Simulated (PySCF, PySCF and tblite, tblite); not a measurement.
# C₄H₄F₃N: a path driven as rotation about a bond, and NMR exchange

Aim: the barrier and rate of rotation about a bond in C₄H₄F₃N (`[H]/N=C\C=C(/F)C(F)F`), and what it does to NMR lines.

Computed with tblite 0.8.0 (tight binding) and PySCF 2.14.0 (DFT, with response routines of our own); each step states its level. Atoms count from 0 throughout.

## 1. The molecule as given

12 atoms, charge 0, multiplicity 1; geometry from: force field or distance geometry start.

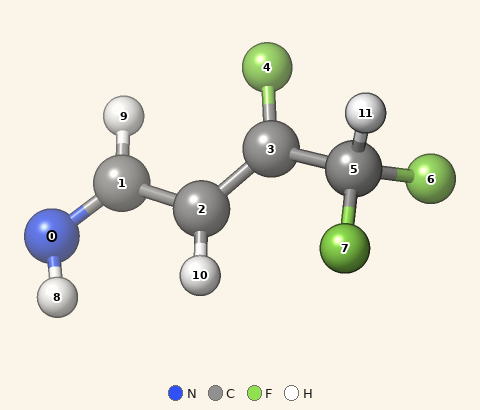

The starting geometry (nitrogen blue, carbon grey, fluorine green, hydrogen white), atoms numbered.

## 2. GFN2-xTB relaxation, start minimum

What the job is given:

```
{"job": {"xc": "GFN2-xTB", "basis": "xTB", "kind": "relax"}, "charge": 0, "multiplicity": 1}
N     -2.899700    -0.239500     0.405200
C     -1.843900     0.200400    -0.178900
C     -0.466100    -0.177500     0.246600
C      0.579900     0.340900    -0.415700
F      0.366300     1.191100    -1.425300
C      1.994800     0.021200    -0.052500
F      2.596600    -0.708000    -1.030600
F      2.094700    -0.715700     1.092200
H     -2.687500    -0.874300     1.182000
H     -1.941100     0.886900    -1.018200
H     -0.364900    -0.862700     1.071300
H      2.572200     0.936400     0.097900
```

On the command line:

```bash
$ OMP_NUM_THREADS=1 python ens_run.py task.json out
```

One launch serves the whole session.

Standard output:

```text
step      E/eV     max force
  0    -752.45600    1.819
  1    -752.51614    1.609
  2    -752.55349    0.562
  3    -752.56669    0.395
  4    -752.57643    0.504
  5    -752.58273    0.241
  6    -752.58876    0.211
  7    -752.59301    0.196
  8    -752.59588    0.144
  9    -752.59805    0.147
 10    -752.59966    0.112
 11    -752.60077    0.083
 12    -752.60144    0.060
 13    -752.60184    0.050
 14    -752.60212    0.041
 15    -752.60233    0.038
 16    -752.60248    0.037
 17    -752.60262    0.046
 18    -752.60282    0.055
 19    -752.60314    0.061
 20    -752.60367    0.084
 21    -752.60446    0.088
 22    -752.60559    0.098
 23    -752.60727    0.120
 24    -752.60968    0.133
 25    -752.61185    0.133
 26    -752.61371    0.149
 27    -752.61537    0.143
 28    -752.61717    0.117
 29    -752.61782    0.076
 30    -752.61829    0.072
 31    -752.61887    0.084
 32    -752.61962    0.101
 33    -752.62024    0.067
 34    -752.62060    0.040
 35    -752.62078    0.038
 36    -752.62087    0.066
 37    -752.62105    0.041
 38    -752.62118    0.032
 39    -752.62141    0.040
 40    -752.62156    0.052
 41    -752.62201    0.074
 42    -752.62252    0.064
 43    -752.62308    0.042
 44    -752.62331    0.106
 45    -752.61723    0.415
 46    -752.62379    0.050
 47    -752.62399    0.048
 48    -752.62316    0.201
 49    -752.62456    0.046
 50    -752.62481    0.043
 51    -752.62487    0.098
 52    -752.62524    0.039
 53    -752.62539    0.037
 54    -752.62612    0.034
 55    -752.62632    0.032
 56    -752.62645    0.037
 57    -752.62664    0.044
 58    -752.62704    0.054
 59    -752.62756    0.057
 60    -752.62809    0.061
 61    -752.62853    0.065
 62    -752.62881    0.049
 63    -752.62897    0.028
 64    -752.62913    0.025
 65    -752.62925    0.020
 66    -752.62932    0.015
 67    -752.62937    0.018
 68    -752.62944    0.028
 69    -752.62953    0.038
 70    -752.62961    0.038
 71    -752.62968    0.026
 72    -752.62970    0.016
 73    -752.62972    0.011
 74    -752.62975    0.012
 75    -752.62977    0.014
 76    -752.62981    0.014
 77    -752.62984    0.016
 78    -752.62988    0.018
 79    -752.62993    0.018
 80    -752.62998    0.018
 81    -752.63004    0.021
 82    -752.63010    0.034
 83    -752.63013    0.039
 84    -752.63020    0.017
 85    -752.63023    0.013
 86    -752.63025    0.009
 87    -752.63026    0.010
 88    -752.63028    0.010
 89    -752.63028    0.007
 90    -752.63029    0.005
 91    -752.63030    0.005
 92    -752.63030    0.003
```

Hardware: 1 thread of Arm Neoverse V1, shared host.

The energy fell by 0.174 eV, and the atoms moved 0.45 Å (root mean square).

## 3. Relaxed scan, rotation

What the job is given:

```
{"job": {"xc": "GFN2-xTB", "basis": "xTB", "coordinate": [["t", [2, 1, 0, 8], 0.5], ["t", [9, 1, 0, 8], 0.5]], "kind": "drive"}, "charge": 0, "multiplicity": 1}
N     -2.905787    -0.342950     0.320359
C     -1.863633     0.214948    -0.105251
C     -0.484951    -0.194964     0.155301
C      0.583066     0.436713    -0.327299
F      0.481418     1.526730    -1.104825
C      2.013499     0.026555    -0.077110
F      2.233804    -1.234278    -0.522107
F      2.280113     0.002640     1.250957
H     -2.752668    -1.163049     0.907441
H     -1.993390     1.091142    -0.732821
H     -0.321573    -1.065507     0.776202
H      2.731301     0.701333    -0.566874
```

Standard output:

```text
point  coordinate     E/eV
  0    -76.100     -752.57002
  1    -62.000     -752.39773
  2    -47.700     -752.12616
  3    -32.500     -751.79587
  4    -14.900     -751.68610
  5      0.000     -751.68243
  6     15.200     -751.68324
  7     31.400     -751.60392
  8     47.800     -752.10875
  9     62.100     -752.37066
 10     76.100     -752.53705
 11     90.100     -752.59333
```

Hardware: 1 thread of Arm Neoverse V1, shared host.

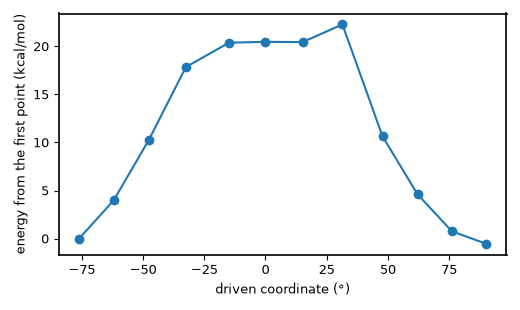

Energy along the scan.

## 4. Nudged elastic band, leg 1

The job, as its differences from that of step 3:

```diff
@@ -1,2 +1,2 @@
-{"job": {"xc": "GFN2-xTB", "basis": "xTB", "coordinate": [["t", [2, 1, 0, 8], 0.5], ["t", [9, 1, 0, 8], 0.5]], "kind": "drive"}, "charge": 0, "multiplicity": 1}
+{"job": {"xc": "GFN2-xTB", "basis": "xTB", "kind": "neb"}, "charge": 0, "multiplicity": 1}
 N     -2.905787    -0.342950     0.320359
```

Standard output:

```text
image   E - E0 / eV
  0       0.0000
  1       3.7658
  2       5.3157
  3       3.6805
  4       0.8612
  5       0.0906
  6       0.0340
```

Hardware: 1 thread of Arm Neoverse V1, shared host.

The run did not converge, so its numbers are no properties of the molecule.

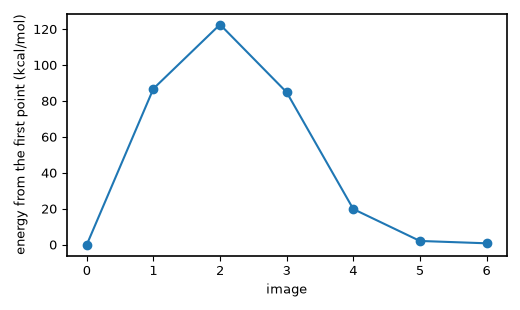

Energy along the band.

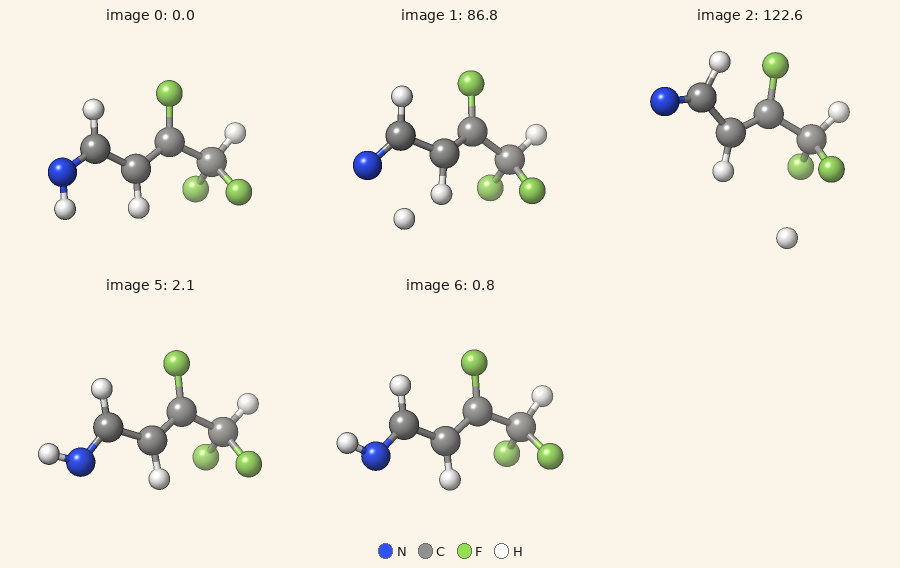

Images along the band, with energies in kcal/mol.

## 5. Saddle search, leg 1

What the job is given:

```
{"job": {"xc": "GFN2-xTB", "basis": "xTB", "kind": "saddle"}, "charge": 0, "multiplicity": 1}
N     -2.655567    -0.653923    -0.131876
C     -1.803813     0.098290     0.354452
C     -0.369782    -0.258653     0.306555
C      0.590956     0.492900    -0.209991
F      0.354370     1.681529    -0.795960
C      2.044313     0.101151    -0.256386
F      2.197779    -1.191210    -0.626211
F      2.624012     0.194777     0.969473
H     -3.503883    -1.143261     0.011702
H     -1.992543     1.151758     0.658887
H     -0.073282    -1.224094     0.674576
H      2.587440     0.750736    -0.955220
```

Standard output:

```text
step      E/eV     max force
  0    -751.60392   1.8235
  1    -751.61943   1.3247
  2    -751.60983   0.8559
  3    -751.60882   0.6153
  4    -751.61939   0.8360
  5    -751.63444   0.6648
  6    -751.65605   0.4844
  7    -751.66611   0.3906
  8    -751.67349   0.3972
  9    -751.67843   0.2655
 10    -751.67708   0.7023
 11    -751.68276   0.1217
 12    -751.68482   0.0960
 13    -751.68588   0.1043
 14    -751.68654   0.0548
 15    -751.68542   0.2337
 16    -751.68700   0.0250
 17    -751.68720   0.0840
 18    -751.68722   0.0086
 19    -751.68741   0.0259
 20    -751.68731   0.0037
 21    -751.68742   0.0055
 22    -751.68751   0.0094
 23    -751.68758   0.0094
 24    -751.68763   0.0100
 25    -751.68766   0.0142
 26    -751.68767   0.0010
lowest wavenumbers (cm-1): -1111.9 21.8 87.8 120.0 151.8 251.3
```

Point group Cs; 1 imaginary mode, 1112i cm⁻¹, carried by H8, N0. Steps downhill from it reached both ends.

At the saddle the angle C1–N0–H8 (180°) is nearly straight.

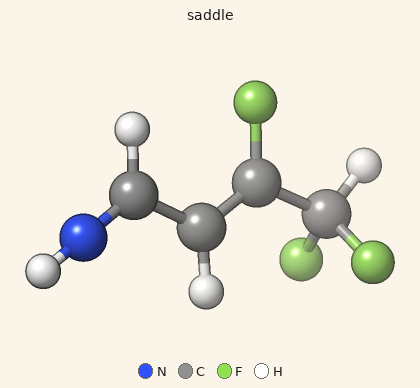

The saddle point.

## 6. DFT refinement, start: B3LYP-D3(BJ)/def2-SVP

What the job is given:

```
{"job": {"xc": "B3LYP", "basis": "def2-SVP", "kind": "refine"}, "charge": 0, "multiplicity": 1}
N     -2.905787    -0.342950     0.320359
C     -1.863633     0.214948    -0.105251
C     -0.484951    -0.194964     0.155301
C      0.583066     0.436713    -0.327299
F      0.481418     1.526730    -1.104825
C      2.013499     0.026555    -0.077110
F      2.233804    -1.234278    -0.522107
F      2.280113     0.002640     1.250957
H     -2.752668    -1.163049     0.907441
H     -1.993390     1.091142    -0.732821
H     -0.321573    -1.065507     0.776202
H      2.731301     0.701333    -0.566874
```

Standard output:

```text
step      E/eV     max force
  0    -13842.04731   1.5873
  1    -13842.09291   0.2465
  2    -13842.09842   0.3603
  3    -13842.07002   0.8491
  4    -13842.10525   0.2015
  5    -13842.11114   0.0981
  6    -13842.12097   0.1422
  7    -13842.12874   0.2039
  8    -13842.13234   0.5301
  9    -13842.12926   0.5128
 10    -13842.14258   0.2082
 11    -13842.15029   0.1091
 12    -13842.15692   0.1562
 13    -13842.16217   0.1790
 14    -13842.16669   0.2203
 15    -13842.16972   0.2058
 16    -13842.17192   0.2086
 17    -13842.17333   0.1470
 18    -13842.16501   0.5457
 19    -13842.17351   0.1440
 20    -13842.17416   0.0708
 21    -13842.17423   0.0409
 22    -13842.17429   0.0097
```

Wall time 5.2 min (1 thread of Arm Neoverse V1, shared host); peak memory 0.61 GiB.

The energy fell by 0.127 eV, and the atoms moved 0.49 Å (root mean square).

## 7. Shieldings, start: PBE0/pcSseg-1

The job, as its differences from that of step 6:

```diff
@@ -1,2 +1,2 @@
-{"job": {"xc": "B3LYP", "basis": "def2-SVP", "kind": "refine"}, "charge": 0, "multiplicity": 1}
+{"job": {"kind": "nmr", "xc": "PBE0", "basis": "pcSseg-1", "pop": false}, "charge": 0, "multiplicity": 1}
 N     -2.905787    -0.342950     0.320359
```

Standard output:

```text
coarse grid: 11144 points
cycle   1  E = -508.2775527091  dE =  1.251e+00  |g| = 8.773e-01  |ddm| = 3.169e+00
cycle   2  E = -508.0043113695  dE =  2.732e-01  |g| = 1.485e+00  |ddm| = 2.008e+00
cycle   3  E = -508.4146305041  dE = -4.103e-01  |g| = 1.551e-01  |ddm| = 1.464e+00
cycle   4  E = -508.4186687651  dE = -4.038e-03  |g| = 9.362e-02  |ddm| = 2.223e-01
cycle   5  E = -508.4205232231  dE = -1.854e-03  |g| = 1.740e-02  |ddm| = 9.551e-02
cycle   6  E = -508.4205805210  dE = -5.730e-05  |g| = 5.888e-03  |ddm| = 1.758e-02
cycle   7  E = -508.4205870555  dE = -6.534e-06  |g| = 1.997e-03  |ddm| = 5.011e-03
final grid: 112128 points
cycle   8  E = -508.4859620006  dE = -4.341e-05  |g| = 7.578e-03  |ddm| = 2.909e-02
cycle   9  E = -508.4859510970  dE =  1.090e-05  |g| = 1.108e-02  |ddm| = 1.298e-02
cycle  10  E = -508.4859736784  dE = -2.258e-05  |g| = 1.220e-03  |ddm| = 7.341e-03
cycle  11  E = -508.4859739950  dE = -3.167e-07  |g| = 4.355e-04  |ddm| = 1.308e-03
cycle  12  E = -508.4859740324  dE = -3.739e-08  |g| = 1.736e-04  |ddm| = 5.025e-04
cycle  13  E = -508.4859740373  dE = -4.876e-09  |g| = 3.448e-05  |ddm| = 1.565e-04
cycle  14  E = -508.4859740375  dE = -2.165e-10  |g| = 1.559e-05  |ddm| = 4.653e-05
converged SCF energy = -508.4859740375

GIAO shielding tensors (ppm)
atom      isotropic    diamagn.    paramagn.     s11        s22        s33       span
  0 N     -112.459     321.422    -433.882   -469.540   -103.596    235.758    705.299
  1 C       23.554     249.300    -225.747    -90.841     24.239    137.263    228.104
  2 C       68.570     259.175    -190.605    -18.097     85.683    138.124    156.221
  3 C       16.036     253.265    -237.228    -72.296     44.146     76.258    148.554
  4 F      281.833     474.924    -193.091    185.348    276.407    383.743    198.395
  5 C       68.433     236.416    -167.983     54.549     69.558     81.191     26.642
  6 F      296.422     473.629    -177.207    194.789    335.901    358.576    163.787
  7 F      297.292     473.682    -176.390    195.498    336.463    359.915    164.417
  8 H       20.303      33.896     -13.593      9.022     25.103     26.784     17.762
  9 H       23.020      28.646      -5.626     20.392     21.262     27.407      7.016
 10 H       26.005      33.660      -7.655     22.666     24.821     30.527      7.861
 11 H       25.140      26.141      -1.001     23.648     23.691     28.082      4.434
```

Wall time 19 s (1 thread of Arm Neoverse V1, shared host); peak memory 0.74 GiB.

Key values: HOMO -7.87 eV, LUMO -1.96 eV; dipole 1.66 D.

(Part 1 of 2 ends here.)
